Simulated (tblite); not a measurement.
## C₅H₇ClSSi: geometry relaxation

System: C₅H₇ClSSi, SMILES C[SiH2]c1sccc1Cl.
Method: GFN2-xTB geometry optimisation, gas phase (tblite 0.8.0).

It belongs to a series of runs on one base structure; here: constitutional isomer.

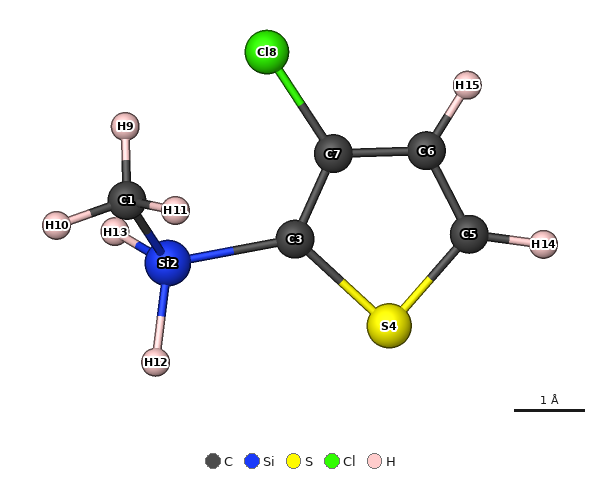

Figure 1. The input geometry (ball-and-stick view, seen at a tilt; atoms are numbered from 1 in the order of the input).

**Results in brief**

```tsv
quantity	value
outcome	converged
total energy	−647.1002 eV
hardware	1 CPU thread, shared host
wall time	1.4 s
peak memory	0.18 GiB
```

**Input file**
```
{"job": {"kind": "relax", "xc": "GFN2-xTB", "basis": "xTB"}, "charge": 0, "multiplicity": 1}
C     -2.414400     0.233800     0.471500
Si    -1.389900    -0.860600    -0.650000
C      0.411200    -0.514800    -0.254500
S      1.757300    -1.776600     0.069100
C      2.882700    -0.447000     0.293200
C      2.272500     0.766700     0.114200
C      0.952400     0.726000    -0.177100
Cl    -0.000000     2.202500    -0.423000
H     -2.323500     1.257600     0.085200
H     -3.497200    -0.091800     0.509000
H     -2.022600     0.211200     1.493200
H     -1.683800    -2.248100    -0.278500
H     -1.737500    -0.571800    -2.010300
H      3.941200    -0.596700     0.519000
H      2.847200     1.717600     0.217100
```

The first line tells a small driver script what to run in tblite; the rest is the geometry in Å.

Launched with:
```bash
OMP_NUM_THREADS=1 python <driver script> task.json out
```

**Output**
```
step      E/eV     max force
  0    -646.53841    3.933
  1    -646.82512    1.759
  2    -646.91793    0.828
  3    -646.96662    0.640
  4    -646.98446    0.458
  5    -647.00678    0.321
  6    -647.01460    0.398
  7    -647.02699    0.374
  8    -647.03506    0.266
  9    -647.04189    0.241
 10    -647.04809    0.201
 11    -647.05381    0.242
 12    -647.05822    0.179
 13    -647.06154    0.130
 14    -647.06436    0.131
 15    -647.06741    0.168
 16    -647.07034    0.179
 17    -647.07246    0.136
 18    -647.07405    0.094
 19    -647.07569    0.099
 20    -647.07739    0.121
 21    -647.07896    0.134
 22    -647.08030    0.108
 23    -647.08144    0.090
 24    -647.08245    0.114
 25    -647.08341    0.114
 26    -647.08429    0.085
 27    -647.08500    0.067
 28    -647.08548    0.066
 29    -647.08579    0.062
 30    -647.08606    0.058
 31    -647.08639    0.056
 32    -647.08679    0.052
 33    -647.08715    0.044
 34    -647.08738    0.033
 35    -647.08754    0.033
 36    -647.08774    0.041
 37    -647.08799    0.042
 38    -647.08822    0.042
 39    -647.08838    0.034
 40    -647.08853    0.033
 41    -647.08874    0.052
 42    -647.08902    0.059
 43    -647.08929    0.040
 44    -647.08947    0.032
 45    -647.08962    0.035
 46    -647.08982    0.055
 47    -647.09014    0.071
 48    -647.09049    0.059
 49    -647.09074    0.034
 50    -647.09087    0.026
 51    -647.09096    0.026
 52    -647.09111    0.038
 53    -647.09131    0.046
 54    -647.09151    0.039
 55    -647.09164    0.025
 56    -647.09174    0.023
 57    -647.09183    0.026
 58    -647.09194    0.028
 59    -647.09203    0.027
 60    -647.09212    0.023
 61    -647.09223    0.026
 62    -647.09238    0.028
 63    -647.09256    0.031
 64    -647.09270    0.031
 65    -647.09280    0.020
 66    -647.09287    0.020
 67    -647.09294    0.022
 68    -647.09305    0.025
 69    -647.09319    0.036
 70    -647.09334    0.032
 71    -647.09350    0.026
 72    -647.09365    0.032
 73    -647.09380    0.039
 74    -647.09401    0.046
 75    -647.09432    0.051
 76    -647.09472    0.058
 77    -647.09520    0.052
 78    -647.09567    0.050
 79    -647.09608    0.100
 80    -647.09657    0.058
 81    -647.09726    0.043
 82    -647.09786    0.056
 83    -647.09852    0.055
 84    -647.09903    0.041
 85    -647.09856    0.142
 86    -647.09950    0.037
 87    -647.09966    0.024
 88    -647.09981    0.032
 89    -647.09990    0.016
 90    -647.09994    0.020
 91    -647.10004    0.026
 92    -647.10009    0.020
 93    -647.10014    0.013
 94    -647.10017    0.012
 95    -647.10019    0.012
 96    -647.10021    0.009
```

**Trajectory as extended XYZ (Å, eV, eV/Å), 7 of the 97 frames kept, from step=0 to step=96**
```
15
Properties=species:S:1:pos:R:3:forces:R:3 step=0 energy=-646.53841
C    -2.4144    0.2338    0.4715   -0.9760   0.1900   0.3380
Si   -1.3899   -0.8606   -0.6500    0.0370  -0.8550   0.5480
C     0.4112   -0.5148   -0.2545    0.8590  -1.4700   0.0780
S     1.7573   -1.7766    0.0691   -1.0490   2.5260  -0.2690
C     2.8827   -0.4470    0.2932   -0.3270  -0.0410  -0.1700
C     2.2725    0.7667    0.1142    3.7290   0.9250   0.8420
C     0.9524    0.7260   -0.1771   -2.3370   0.2020  -0.4910
Cl    0.0000    2.2025   -0.4230    0.6650  -0.7570   0.0470
H    -2.3235    1.2576    0.0852   -0.5040  -0.3420   0.4260
H    -3.4972   -0.0918    0.5090    1.2440   0.5570  -0.0960
H    -2.0226    0.2112    1.4932   -0.2180   0.1050  -0.2180
H    -1.6838   -2.2481   -0.2785    0.1360  -0.0940  -0.1260
H    -1.7375   -0.5718   -2.0103    0.0250   0.0780  -0.6860
H     3.9412   -0.5967    0.5190   -0.7480  -0.1190  -0.1250
H     2.8472    1.7176    0.2171   -0.5370  -0.9070  -0.0990
15
Properties=species:S:1:pos:R:3:forces:R:3 step=16 energy=-647.07034
C    -2.4505    0.2227    0.5084   -0.0150  -0.0020   0.0100
Si   -1.3880   -0.8839   -0.6049    0.0190   0.0520   0.0320
C     0.4101   -0.4509   -0.2673    0.0480  -0.0390  -0.0010
S     1.6279   -1.6426    0.0364   -0.0090   0.0050   0.0460
C     2.8387   -0.4452    0.2723    0.0320  -0.0200   0.0070
C     2.3508    0.8103    0.1179   -0.0460   0.0110  -0.0070
C     0.9724    0.7890   -0.1985    0.0920  -0.0210   0.0310
Cl    0.0804    2.2212   -0.4951   -0.0100   0.1350  -0.0170
H    -2.4368    1.2489    0.1564   -0.0540   0.0090   0.0000
H    -3.4827   -0.1088    0.5222   -0.0420  -0.0200  -0.0130
H    -2.0891    0.2285    1.5335    0.0020  -0.0390   0.0030
H    -1.5695   -2.3025   -0.3189    0.0130  -0.1130   0.0840
H    -1.6221   -0.6497   -2.0266   -0.0770   0.0690  -0.1460
H     3.8387   -0.7464    0.5121    0.0000   0.0040  -0.0020
H     2.9152    1.7175    0.2303    0.0470  -0.0290  -0.0270
15
Properties=species:S:1:pos:R:3:forces:R:3 step=32 energy=-647.08679
C    -2.4946    0.1941    0.5097    0.0050  -0.0130  -0.0090
Si   -1.3824   -0.8565   -0.6115   -0.0230   0.0280   0.0360
C     0.4109   -0.3971   -0.2664   -0.0080  -0.0350  -0.0050
S     1.5883   -1.6198    0.0768   -0.0190  -0.0090  -0.0050
C     2.8360   -0.4591    0.2825    0.0220  -0.0120   0.0090
C     2.3882    0.8076    0.1000   -0.0110   0.0090  -0.0090
C     1.0095    0.8277   -0.2147    0.0260  -0.0350   0.0030
Cl    0.1614    2.2891   -0.5187   -0.0260   0.0350  -0.0150
H    -2.5220    1.2293    0.1816    0.0050  -0.0180   0.0320
H    -3.5143   -0.1787    0.5038    0.0140  -0.0020   0.0010
H    -2.1369    0.1778    1.5367   -0.0430   0.0220  -0.0190
H    -1.4965   -2.2796   -0.2812   -0.0060  -0.0160  -0.0100
H    -1.6682   -0.6297   -2.0316    0.0100   0.0170  -0.0120
H     3.8250   -0.7891    0.5269    0.0280   0.0140   0.0100
H     2.9911    1.6919    0.1843    0.0270   0.0160  -0.0070
15
Properties=species:S:1:pos:R:3:forces:R:3 step=48 energy=-647.09049
C    -2.5273    0.1806    0.5212    0.0020   0.0060   0.0050
Si   -1.3769   -0.8362   -0.5915   -0.0260  -0.0430  -0.0310
C     0.4226   -0.4016   -0.2433   -0.0060   0.0140   0.0080
S     1.5979   -1.6215    0.1155    0.0290   0.0240   0.0210
C     2.8553   -0.4609    0.2852   -0.0170   0.0050   0.0090
C     2.4100    0.8036    0.0746    0.0130  -0.0100   0.0140
C     1.0287    0.8209   -0.2279    0.0030   0.0040   0.0010
Cl    0.1758    2.2768   -0.5588    0.0040  -0.0110  -0.0010
H    -2.5549    1.2213    0.2144    0.0130   0.0160   0.0080
H    -3.5431   -0.1998    0.4728    0.0080  -0.0150  -0.0140
H    -2.2122    0.1509    1.5601    0.0060  -0.0040   0.0190
H    -1.5019   -2.2710   -0.3073    0.0040   0.0350  -0.0130
H    -1.6444   -0.5588   -2.0085    0.0110  -0.0070   0.0110
H     3.8468   -0.7835    0.5373   -0.0400   0.0050  -0.0220
H     3.0192    1.6873    0.1343   -0.0070  -0.0190  -0.0150
15
Properties=species:S:1:pos:R:3:forces:R:3 step=64 energy=-647.09270
C    -2.5428    0.1649    0.5339    0.0050  -0.0060  -0.0010
Si   -1.3756   -0.8202   -0.5881    0.0240  -0.0100  -0.0160
C     0.4174   -0.3908   -0.1996    0.0060  -0.0140  -0.0110
S     1.5834   -1.6085    0.1956   -0.0080  -0.0120  -0.0120
C     2.8550   -0.4582    0.2981   -0.0070   0.0020   0.0150
C     2.4217    0.8025    0.0482   -0.0060   0.0060  -0.0040
C     1.0368    0.8244   -0.2359   -0.0120   0.0010   0.0010
Cl    0.1874    2.2722   -0.6063    0.0100   0.0040  -0.0100
H    -2.5514    1.2189    0.2744    0.0130   0.0040   0.0060
H    -3.5581   -0.2058    0.4365   -0.0150   0.0060   0.0050
H    -2.2572    0.0835    1.5788   -0.0050  -0.0020   0.0160
H    -1.5065   -2.2615   -0.3527    0.0050   0.0070   0.0050
H    -1.6076   -0.5070   -2.0031   -0.0040   0.0060   0.0030
H     3.8472   -0.7831    0.5389   -0.0020  -0.0070   0.0090
H     3.0457    1.6767    0.0595   -0.0050   0.0170  -0.0040
15
Properties=species:S:1:pos:R:3:forces:R:3 step=80 energy=-647.09657
C    -2.5164    0.1482    0.5626   -0.0120   0.0090   0.0200
Si   -1.3811   -0.8247   -0.6034    0.0110   0.0400   0.0020
C     0.4122   -0.3956   -0.2280    0.0050   0.0200   0.0040
S     1.5661   -1.6000    0.2333    0.0020   0.0130   0.0000
C     2.8334   -0.4450    0.3348   -0.0010   0.0270   0.0070
C     2.4081    0.8067    0.0295    0.0110   0.0010   0.0220
C     1.0307    0.8193   -0.2867   -0.0130  -0.0070  -0.0050
Cl    0.1953    2.2609   -0.7134    0.0010  -0.0320  -0.0150
H    -2.4380    1.2185    0.3883   -0.0060  -0.0500   0.0150
H    -3.5523   -0.1379    0.4026    0.0200   0.0220   0.0290
H    -2.2747   -0.0351    1.6078   -0.0210   0.0000  -0.0540
H    -1.5015   -2.2699   -0.3953   -0.0180  -0.0040  -0.0080
H    -1.6294   -0.4616   -2.0024   -0.0190  -0.0180  -0.0160
H     3.8157   -0.7606    0.6214    0.0270  -0.0110  -0.0070
H     3.0275    1.6846    0.0271    0.0110  -0.0090   0.0050
15
Properties=species:S:1:pos:R:3:forces:R:3 step=96 energy=-647.10021
C    -2.5051    0.1178    0.6020    0.0020   0.0010   0.0000
Si   -1.3860   -0.8045   -0.6206    0.0020   0.0060   0.0050
C     0.4102   -0.3905   -0.2352    0.0000   0.0010   0.0040
S     1.5436   -1.5728    0.3237   -0.0020  -0.0020  -0.0020
C     2.8181   -0.4222    0.3883   -0.0020   0.0000   0.0000
C     2.4096    0.8128    0.0031   -0.0040  -0.0010  -0.0020
C     1.0401    0.8144   -0.3480    0.0000  -0.0010  -0.0040
Cl    0.2178    2.2244   -0.8877    0.0040   0.0020  -0.0020
H    -2.3286    1.1892    0.5674   -0.0040  -0.0080   0.0030
H    -3.5513   -0.0522    0.3669    0.0050  -0.0030   0.0040
H    -2.3371   -0.2122    1.6238    0.0040   0.0040  -0.0060
H    -1.5156   -2.2568   -0.4758   -0.0050  -0.0040   0.0010
H    -1.6520   -0.3923   -2.0024    0.0020   0.0040  -0.0060
H     3.7935   -0.7304    0.7070   -0.0010   0.0020   0.0040
H     3.0383    1.6833   -0.0344   -0.0030  -0.0010   0.0000
```

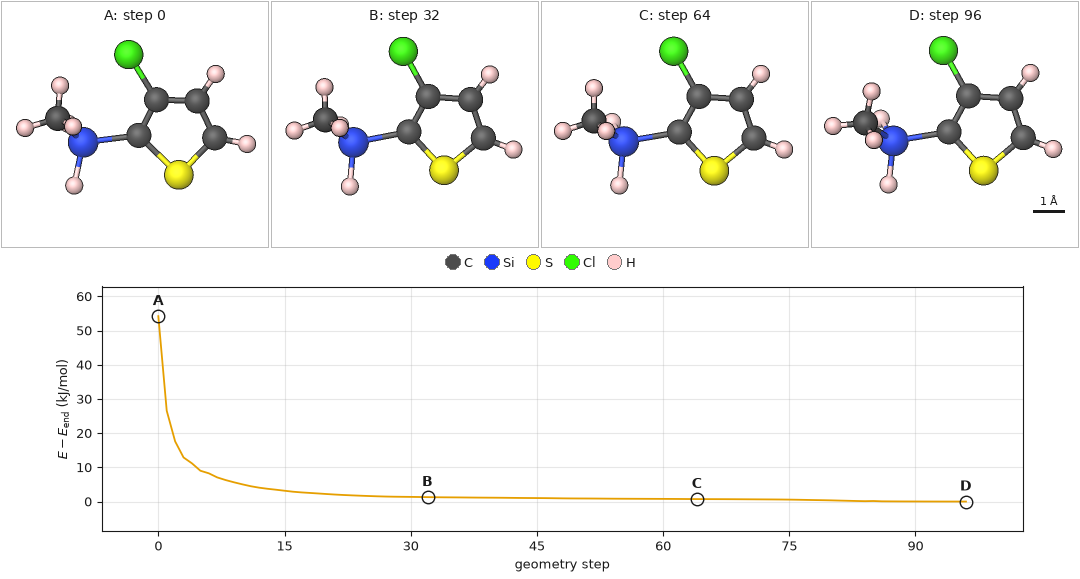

Figure 2. Frames of the relaxation (ball-and-stick view, seen at a tilt) above the curves, on which the letters mark them (steps are counted from 0).

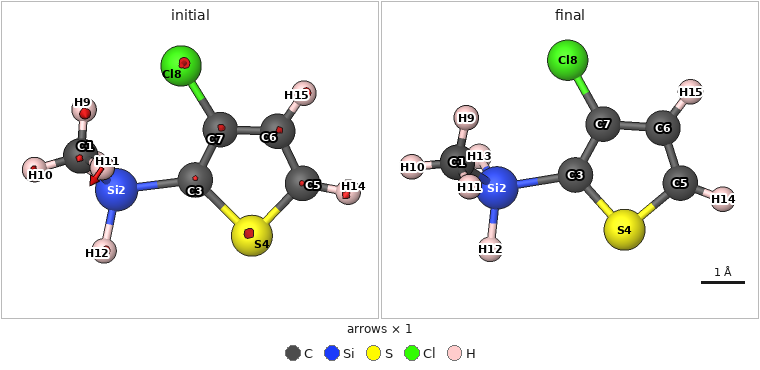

Figure 3. Before (left) and after (right) the relaxation, at one scale (ball-and-stick view, seen at a tilt). The red arrows give the displacements, at true length. Over 96 geometry steps the energy falls by 54.2 kJ/mol. The largest force component goes from 3.7 to 0.008 eV/Å. The atom that moves furthest after the best rigid fit is H11 (0.55 Å). By element the largest moves are H 0.55 Å, Cl 0.51 Å, S 0.38 Å, C 0.21 Å, Si 0.06 Å. Among the contacts that change: C3–S4 1.873 → 1.731 Å, C6–C7 1.352 → 1.414 Å, C7–Cl8 1.774 → 1.719 Å, C1–H10 1.131 → 1.086 Å. Among the angles that change: C3–Si2–H13 113.3° → 107.7°, C5–C6–C7 115.9° → 111.3°, C1–Si2–H12 107.0° → 111.5°. (Atoms are counted from 1 in the order of the input.)

Hardware used: one thread of Arm Neoverse N1. The machine was shared with other jobs.
